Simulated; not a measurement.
Molecular dynamics of SiH$_{6}$O$_{4}$ (part 1 of 3)

- system: SiH$_{6}$O$_{4}$
- method: RHF/6-31G*

It belongs to a series of runs on one base structure; here: dynamics from the highest image of the converged band. Figures and captions count atoms from 1; the log counts them from 0 in places.

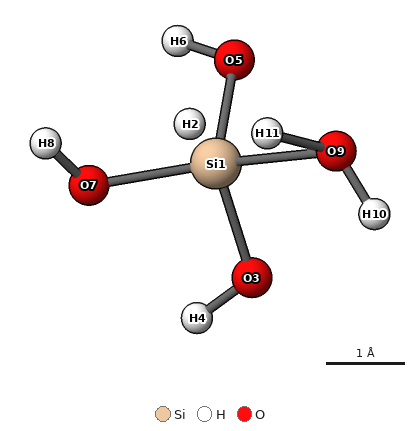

**Figure 1.** The structure as given in the input (ball-and-stick view, seen at a tilt; atoms are numbered from 1 in the order of the input).

**Input file**
```yaml
crystal:
  periodic: [false, false, false]
  atoms:
    - { symbol: Si, position_ang: [0.172916, 0.198205, 0.055998] }
    - { symbol: H, position_ang: [-0.228916, -0.038668, 1.794446] }
    - { symbol: O, position_ang: [1.617129, 0.000613, -0.704295] }
    - { symbol: H, position_ang: [1.705105, -0.831278, -1.149699] }
    - { symbol: O, position_ang: [-1.002535, 1.103856, -0.618629] }
    - { symbol: H, position_ang: [-1.622004, 0.618545, -1.14556] }
    - { symbol: O, position_ang: [-0.344997, -1.375604, -0.111822] }
    - { symbol: H, position_ang: [-1.015255, -1.680647, 0.481755] }
    - { symbol: O, position_ang: [0.859331, 1.55832, 1.03067] }
    - { symbol: H, position_ang: [1.809566, 1.621801, 0.987772] }
    - { symbol: H, position_ang: [0.341363, 0.795058, 1.813863] }
basis:
  gaussian: { orbitals: "6-31G*" }
hamiltonian:
  xc: hf
md:
  timestep: 0.5
  n_steps: 200
  ensemble: nve
  temperature: 300.0
  initial_velocities: maxwell_boltzmann
  seed: 10805
```

Launched with:
```bash
dft run input.yaml --threads 1 --pin off --max-ram 2048MiB --backend cpu --events-out ev --progress --plain --runs-dir out
```

**Output**
```
Engine: dft, x86_64-unknown-linux-gnu
Functional definition: HF
  exchange = exact_x
  correlation = 0
928 factors; integrals over basis functions are off by at most 4.2e-4 eV
mean field evaluation 1: about -16100.4401 eV, gradient 5.7e1 eV
mean field evaluation 2: about -16100.5192 eV, gradient 5.7e1 eV
mean field evaluation 4: about -16106.1953 eV, gradient 3.0e0 eV
mean field evaluation 8: about -16106.2294 eV, gradient 2.8e-1 eV
mean field -16106.22964731 eV, -591.8930223443 hartree, gradient 2.6e-5 eV, S^2 0.000000; 0 other end points of the search recorded, 0 dependent functions left out
the calculation of the forces begins
reference -16106.22964731 eV, -591.8930223443 hartree; 26, 26 occupied and 65, 65 virtual orbitals, 928 factors
md step     0: t =     0.00 fs  T =   300.0 K  F+E_penalty+E_count = -16106.22964731 eV  E_kin = 0.349002 eV  conserved = -16105.88064532 eV  (35 SCF iters)
these checks for a lower state are left out or cut short: starts, cluster_reference, orbital_swaps, neighbouring_geometries, increment
928 factors; integrals over basis functions are off by at most 4.1e-4 eV
mean field evaluation 16: about -16106.2245 eV, gradient 4.2e-1 eV
mean field -16106.22492125 eV, -591.8928486646 hartree, gradient 1.2e-5 eV, S^2 0.000000; 0 other end points of the search recorded, 0 dependent functions left out
the calculation of the forces begins
reference -16106.22492125 eV, -591.8928486646 hartree; 26, 26 occupied and 65, 65 virtual orbitals, 928 factors
md step     1: t =     0.50 fs  T =   296.1 K  F+E_penalty+E_count = -16106.22492125 eV  E_kin = 0.344460 eV  conserved = -16105.88046107 eV  (33 SCF iters)
[... from here on the SCF iterations and repeated set-up lines of each step are left out, up to the last step ...]
md step     2: t =     1.00 fs  T =   286.4 K  F+E_penalty+E_count = -16106.21319777 eV  E_kin = 0.333222 eV  conserved = -16105.87997576 eV  (33 SCF iters)
md step     3: t =     1.50 fs  T =   277.2 K  F+E_penalty+E_count = -16106.20199829 eV  E_kin = 0.322535 eV  conserved = -16105.87946333 eV  (33 SCF iters)
md step     4: t =     2.00 fs  T =   275.1 K  F+E_penalty+E_count = -16106.19927641 eV  E_kin = 0.320043 eV  conserved = -16105.87923324 eV  (33 SCF iters)
md step     5: t =     2.50 fs  T =   283.2 K  F+E_penalty+E_count = -16106.20881068 eV  E_kin = 0.329412 eV  conserved = -16105.87939872 eV  (33 SCF iters)
md step     6: t =     3.00 fs  T =   299.8 K  F+E_penalty+E_count = -16106.22854530 eV  E_kin = 0.348740 eV  conserved = -16105.87980567 eV  (32 SCF iters)
md step     7: t =     3.50 fs  T =   320.4 K  F+E_penalty+E_count = -16106.25290447 eV  E_kin = 0.372705 eV  conserved = -16105.88019973 eV  (32 SCF iters)
md step     8: t =     4.00 fs  T =   340.6 K  F+E_penalty+E_count = -16106.27668521 eV  E_kin = 0.396239 eV  conserved = -16105.88044637 eV  (32 SCF iters)
md step     9: t =     4.50 fs  T =   358.2 K  F+E_penalty+E_count = -16106.29731049 eV  E_kin = 0.416731 eV  conserved = -16105.88057930 eV  (32 SCF iters)
md step    10: t =     5.00 fs  T =   373.0 K  F+E_penalty+E_count = -16106.31458618 eV  E_kin = 0.433932 eV  conserved = -16105.88065373 eV  (32 SCF iters)
md step    11: t =     5.50 fs  T =   386.3 K  F+E_penalty+E_count = -16106.32993489 eV  E_kin = 0.449367 eV  conserved = -16105.88056820 eV  (32 SCF iters)
md step    12: t =     6.00 fs  T =   401.8 K  F+E_penalty+E_count = -16106.34749758 eV  E_kin = 0.467381 eV  conserved = -16105.88011704 eV  (32 SCF iters)
md step    13: t =     6.50 fs  T =   427.1 K  F+E_penalty+E_count = -16106.37621960 eV  E_kin = 0.496826 eV  conserved = -16105.87939357 eV  (32 SCF iters)
md step    14: t =     7.00 fs  T =   471.4 K  F+E_penalty+E_count = -16106.42753350 eV  E_kin = 0.548442 eV  conserved = -16105.87909172 eV  (33 SCF iters)
md step    15: t =     7.50 fs  T =   537.7 K  F+E_penalty+E_count = -16106.50541559 eV  E_kin = 0.625506 eV  conserved = -16105.87990957 eV  (33 SCF iters)
md step    16: t =     8.00 fs  T =   615.4 K  F+E_penalty+E_count = -16106.59748447 eV  E_kin = 0.715970 eV  conserved = -16105.88151431 eV  (32 SCF iters)
md step    17: t =     8.50 fs  T =   685.7 K  F+E_penalty+E_count = -16106.68043422 eV  E_kin = 0.797708 eV  conserved = -16105.88272637 eV  (32 SCF iters)
md step    18: t =     9.00 fs  T =   734.1 K  F+E_penalty+E_count = -16106.73684512 eV  E_kin = 0.854048 eV  conserved = -16105.88279761 eV  (32 SCF iters)
md step    19: t =     9.50 fs  T =   760.0 K  F+E_penalty+E_count = -16106.76609473 eV  E_kin = 0.884094 eV  conserved = -16105.88200107 eV  (32 SCF iters)
md step    20: t =    10.00 fs  T =   773.4 K  F+E_penalty+E_count = -16106.78079439 eV  E_kin = 0.899697 eV  conserved = -16105.88109723 eV  (32 SCF iters)
md step    21: t =    10.50 fs  T =   786.7 K  F+E_penalty+E_count = -16106.79574960 eV  E_kin = 0.915148 eV  conserved = -16105.88060163 eV  (34 SCF iters)
md step    22: t =    11.00 fs  T =   807.6 K  F+E_penalty+E_count = -16106.82001501 eV  E_kin = 0.939480 eV  conserved = -16105.88053480 eV  (32 SCF iters)
md step    23: t =    11.50 fs  T =   838.5 K  F+E_penalty+E_count = -16106.85607789 eV  E_kin = 0.975430 eV  conserved = -16105.88064749 eV  (32 SCF iters)
md step    24: t =    12.00 fs  T =   878.9 K  F+E_penalty+E_count = -16106.90318025 eV  E_kin = 1.022416 eV  conserved = -16105.88076430 eV  (32 SCF iters)
md step    25: t =    12.50 fs  T =   927.4 K  F+E_penalty+E_count = -16106.95984649 eV  E_kin = 1.078923 eV  conserved = -16105.88092370 eV  (32 SCF iters)
md step    26: t =    13.00 fs  T =   981.9 K  F+E_penalty+E_count = -16107.02348812 eV  E_kin = 1.142239 eV  conserved = -16105.88124940 eV  (32 SCF iters)
md step    27: t =    13.50 fs  T =  1037.7 K  F+E_penalty+E_count = -16107.08892173 eV  E_kin = 1.207242 eV  conserved = -16105.88167936 eV  (32 SCF iters)
md step    28: t =    14.00 fs  T =  1089.8 K  F+E_penalty+E_count = -16107.14964817 eV  E_kin = 1.267834 eV  conserved = -16105.88181421 eV  (32 SCF iters)
md step    29: t =    14.50 fs  T =  1136.8 K  F+E_penalty+E_count = -16107.20371137 eV  E_kin = 1.322486 eV  conserved = -16105.88122567 eV  (32 SCF iters)
md step    30: t =    15.00 fs  T =  1185.4 K  F+E_penalty+E_count = -16107.25922273 eV  E_kin = 1.379000 eV  conserved = -16105.88022245 eV  (32 SCF iters)
md step    31: t =    15.50 fs  T =  1245.7 K  F+E_penalty+E_count = -16107.32915406 eV  E_kin = 1.449132 eV  conserved = -16105.88002177 eV  (33 SCF iters)
md step    32: t =    16.00 fs  T =  1317.8 K  F+E_penalty+E_count = -16107.41440817 eV  E_kin = 1.533064 eV  conserved = -16105.88134429 eV  (32 SCF iters)
md step    33: t =    16.50 fs  T =  1385.2 K  F+E_penalty+E_count = -16107.49459008 eV  E_kin = 1.611409 eV  conserved = -16105.88318151 eV  (32 SCF iters)
md step    34: t =    17.00 fs  T =  1425.5 K  F+E_penalty+E_count = -16107.54229879 eV  E_kin = 1.658373 eV  conserved = -16105.88392539 eV  (32 SCF iters)
md step    35: t =    17.50 fs  T =  1429.3 K  F+E_penalty+E_count = -16107.54588597 eV  E_kin = 1.662751 eV  conserved = -16105.88313501 eV  (32 SCF iters)
md step    36: t =    18.00 fs  T =  1405.3 K  F+E_penalty+E_count = -16107.51645560 eV  E_kin = 1.634858 eV  conserved = -16105.88159803 eV  (32 SCF iters)
md step    37: t =    18.50 fs  T =  1372.5 K  F+E_penalty+E_count = -16107.47700294 eV  E_kin = 1.596711 eV  conserved = -16105.88029242 eV  (33 SCF iters)
md step    38: t =    19.00 fs  T =  1348.0 K  F+E_penalty+E_count = -16107.44789526 eV  E_kin = 1.568238 eV  conserved = -16105.87965768 eV  (33 SCF iters)
md step    39: t =    19.50 fs  T =  1341.1 K  F+E_penalty+E_count = -16107.43969189 eV  E_kin = 1.560105 eV  conserved = -16105.87958640 eV  (33 SCF iters)
md step    40: t =    20.00 fs  T =  1353.3 K  F+E_penalty+E_count = -16107.45409587 eV  E_kin = 1.574295 eV  conserved = -16105.87980041 eV  (33 SCF iters)
md step    41: t =    20.50 fs  T =  1382.0 K  F+E_penalty+E_count = -16107.48785851 eV  E_kin = 1.607710 eV  conserved = -16105.88014878 eV  (33 SCF iters)
md step    42: t =    21.00 fs  T =  1422.3 K  F+E_penalty+E_count = -16107.53521943 eV  E_kin = 1.654606 eV  conserved = -16105.88061337 eV  (33 SCF iters)
md step    43: t =    21.50 fs  T =  1467.8 K  F+E_penalty+E_count = -16107.58860819 eV  E_kin = 1.707500 eV  conserved = -16105.88110811 eV  (34 SCF iters)
md step    44: t =    22.00 fs  T =  1512.0 K  F+E_penalty+E_count = -16107.64032995 eV  E_kin = 1.759003 eV  conserved = -16105.88132716 eV  (32 SCF iters)
md step    45: t =    22.50 fs  T =  1552.6 K  F+E_penalty+E_count = -16107.68715976 eV  E_kin = 1.806232 eV  conserved = -16105.88092727 eV  (32 SCF iters)
md step    46: t =    23.00 fs  T =  1594.4 K  F+E_penalty+E_count = -16107.73488677 eV  E_kin = 1.854796 eV  conserved = -16105.88009034 eV  (33 SCF iters)
md step    47: t =    23.50 fs  T =  1646.3 K  F+E_penalty+E_count = -16107.79502172 eV  E_kin = 1.915238 eV  conserved = -16105.87978394 eV  (33 SCF iters)
md step    48: t =    24.00 fs  T =  1710.8 K  F+E_penalty+E_count = -16107.87108317 eV  E_kin = 1.990265 eV  conserved = -16105.88081800 eV  (32 SCF iters)
md step    49: t =    24.50 fs  T =  1775.2 K  F+E_penalty+E_count = -16107.94785467 eV  E_kin = 2.065216 eV  conserved = -16105.88263895 eV  (32 SCF iters)
md step    50: t =    25.00 fs  T =  1818.5 K  F+E_penalty+E_count = -16107.99937641 eV  E_kin = 2.115534 eV  conserved = -16105.88384262 eV  (32 SCF iters)
md step    51: t =    25.50 fs  T =  1826.6 K  F+E_penalty+E_count = -16108.00869948 eV  E_kin = 2.124978 eV  conserved = -16105.88372185 eV  (32 SCF iters)
md step    52: t =    26.00 fs  T =  1801.5 K  F+E_penalty+E_count = -16107.97843139 eV  E_kin = 2.095744 eV  conserved = -16105.88268734 eV  (32 SCF iters)
md step    53: t =    26.50 fs  T =  1756.9 K  F+E_penalty+E_count = -16107.92540756 eV  E_kin = 2.043927 eV  conserved = -16105.88148074 eV  (32 SCF iters)
md step    54: t =    27.00 fs  T =  1710.0 K  F+E_penalty+E_count = -16107.86982887 eV  E_kin = 1.989360 eV  conserved = -16105.88046906 eV  (33 SCF iters)
md step    55: t =    27.50 fs  T =  1675.8 K  F+E_penalty+E_count = -16107.82915233 eV  E_kin = 1.949494 eV  conserved = -16105.87965813 eV  (33 SCF iters)
md step    56: t =    28.00 fs  T =  1665.9 K  F+E_penalty+E_count = -16107.81714515 eV  E_kin = 1.938038 eV  conserved = -16105.87910685 eV  (32 SCF iters)
md step    57: t =    28.50 fs  T =  1687.9 K  F+E_penalty+E_count = -16107.84264563 eV  E_kin = 1.963549 eV  conserved = -16105.87909627 eV  (32 SCF iters)
md step    58: t =    29.00 fs  T =  1741.3 K  F+E_penalty+E_count = -16107.90562640 eV  E_kin = 2.025766 eV  conserved = -16105.87986014 eV  (32 SCF iters)
md step    59: t =    29.50 fs  T =  1816.2 K  F+E_penalty+E_count = -16107.99413805 eV  E_kin = 2.112903 eV  conserved = -16105.88123518 eV  (32 SCF iters)
md step    60: t =    30.00 fs  T =  1894.9 K  F+E_penalty+E_count = -16108.08704490 eV  E_kin = 2.204447 eV  conserved = -16105.88259756 eV  (32 SCF iters)
md step    61: t =    30.50 fs  T =  1960.1 K  F+E_penalty+E_count = -16108.16344584 eV  E_kin = 2.280274 eV  conserved = -16105.88317150 eV  (32 SCF iters)
md step    62: t =    31.00 fs  T =  2004.0 K  F+E_penalty+E_count = -16108.21397719 eV  E_kin = 2.331331 eV  conserved = -16105.88264637 eV  (32 SCF iters)
md step    63: t =    31.50 fs  T =  2031.4 K  F+E_penalty+E_count = -16108.24485420 eV  E_kin = 2.363160 eV  conserved = -16105.88169447 eV  (32 SCF iters)
md step    64: t =    32.00 fs  T =  2051.4 K  F+E_penalty+E_count = -16108.26793907 eV  E_kin = 2.386446 eV  conserved = -16105.88149353 eV  (32 SCF iters)
md step    65: t =    32.50 fs  T =  2064.9 K  F+E_penalty+E_count = -16108.28449935 eV  E_kin = 2.402209 eV  conserved = -16105.88229083 eV  (34 SCF iters)
md step    66: t =    33.00 fs  T =  2062.3 K  F+E_penalty+E_count = -16108.28216585 eV  E_kin = 2.399160 eV  conserved = -16105.88300627 eV  (32 SCF iters)
md step    67: t =    33.50 fs  T =  2035.0 K  F+E_penalty+E_count = -16108.25004931 eV  E_kin = 2.367424 eV  conserved = -16105.88262492 eV  (32 SCF iters)
md step    68: t =    34.00 fs  T =  1987.3 K  F+E_penalty+E_count = -16108.19324104 eV  E_kin = 2.311937 eV  conserved = -16105.88130422 eV  (32 SCF iters)
md step    69: t =    34.50 fs  T =  1935.0 K  F+E_penalty+E_count = -16108.13105289 eV  E_kin = 2.251101 eV  conserved = -16105.87995236 eV  (32 SCF iters)
md step    70: t =    35.00 fs  T =  1895.2 K  F+E_penalty+E_count = -16108.08406460 eV  E_kin = 2.204818 eV  conserved = -16105.87924633 eV  (33 SCF iters)
md step    71: t =    35.50 fs  T =  1877.9 K  F+E_penalty+E_count = -16108.06382761 eV  E_kin = 2.184614 eV  conserved = -16105.87921387 eV  (33 SCF iters)
md step    72: t =    36.00 fs  T =  1884.4 K  F+E_penalty+E_count = -16108.07174669 eV  E_kin = 2.192222 eV  conserved = -16105.87952463 eV  (33 SCF iters)
md step    73: t =    36.50 fs  T =  1911.3 K  F+E_penalty+E_count = -16108.10347186 eV  E_kin = 2.223522 eV  conserved = -16105.87994948 eV  (33 SCF iters)
md step    74: t =    37.00 fs  T =  1952.8 K  F+E_penalty+E_count = -16108.15231428 eV  E_kin = 2.271813 eV  conserved = -16105.88050137 eV  (32 SCF iters)
md step    75: t =    37.50 fs  T =  2001.3 K  F+E_penalty+E_count = -16108.20941996 eV  E_kin = 2.328176 eV  conserved = -16105.88124399 eV  (33 SCF iters)
md step    76: t =    38.00 fs  T =  2046.9 K  F+E_penalty+E_count = -16108.26323817 eV  E_kin = 2.381196 eV  conserved = -16105.88204189 eV  (32 SCF iters)
md step    77: t =    38.50 fs  T =  2079.6 K  F+E_penalty+E_count = -16108.30180294 eV  E_kin = 2.419277 eV  conserved = -16105.88252552 eV  (32 SCF iters)
md step    78: t =    39.00 fs  T =  2093.7 K  F+E_penalty+E_count = -16108.31809469 eV  E_kin = 2.435659 eV  conserved = -16105.88243541 eV  (33 SCF iters)
md step    79: t =    39.50 fs  T =  2090.0 K  F+E_penalty+E_count = -16108.31344969 eV  E_kin = 2.431373 eV  conserved = -16105.88207671 eV  (33 SCF iters)
md step    80: t =    40.00 fs  T =  2072.5 K  F+E_penalty+E_count = -16108.29314950 eV  E_kin = 2.411067 eV  conserved = -16105.88208251 eV  (33 SCF iters)
md step    81: t =    40.50 fs  T =  2042.1 K  F+E_penalty+E_count = -16108.25806193 eV  E_kin = 2.375635 eV  conserved = -16105.88242699 eV  (33 SCF iters)
md step    82: t =    41.00 fs  T =  1996.9 K  F+E_penalty+E_count = -16108.20534436 eV  E_kin = 2.323103 eV  conserved = -16105.88224167 eV  (31 SCF iters)
md step    83: t =    41.50 fs  T =  1941.8 K  F+E_penalty+E_count = -16108.14003401 eV  E_kin = 2.258988 eV  conserved = -16105.88104582 eV  (31 SCF iters)
md step    84: t =    42.00 fs  T =  1892.5 K  F+E_penalty+E_count = -16108.08113456 eV  E_kin = 2.201575 eV  conserved = -16105.87955936 eV  (31 SCF iters)
md step    85: t =    42.50 fs  T =  1867.3 K  F+E_penalty+E_count = -16108.05125444 eV  E_kin = 2.172303 eV  conserved = -16105.87895169 eV  (31 SCF iters)
md step    86: t =    43.00 fs  T =  1874.1 K  F+E_penalty+E_count = -16108.05987763 eV  E_kin = 2.180244 eV  conserved = -16105.87963363 eV  (31 SCF iters)
md step    87: t =    43.50 fs  T =  1905.0 K  F+E_penalty+E_count = -16108.09718129 eV  E_kin = 2.216191 eV  conserved = -16105.88099046 eV  (35 SCF iters)
md step    88: t =    44.00 fs  T =  1943.1 K  F+E_penalty+E_count = -16108.14259821 eV  E_kin = 2.260484 eV  conserved = -16105.88211421 eV  (32 SCF iters)
md step    89: t =    44.50 fs  T =  1973.3 K  F+E_penalty+E_count = -16108.17813591 eV  E_kin = 2.295576 eV  conserved = -16105.88256039 eV  (31 SCF iters)
md step    90: t =    45.00 fs  T =  1988.2 K  F+E_penalty+E_count = -16108.19545295 eV  E_kin = 2.312979 eV  conserved = -16105.88247374 eV  (31 SCF iters)
md step    91: t =    45.50 fs  T =  1987.5 K  F+E_penalty+E_count = -16108.19435394 eV  E_kin = 2.312117 eV  conserved = -16105.88223710 eV  (31 SCF iters)
```

The run behind this (11 atoms in its input) needed 3.7 min of wall time on one thread of Intel Xeon 6975P-C (Granite Rapids), with a peak memory of 0.19 GiB. The host was shared with other jobs. The program was a development build.
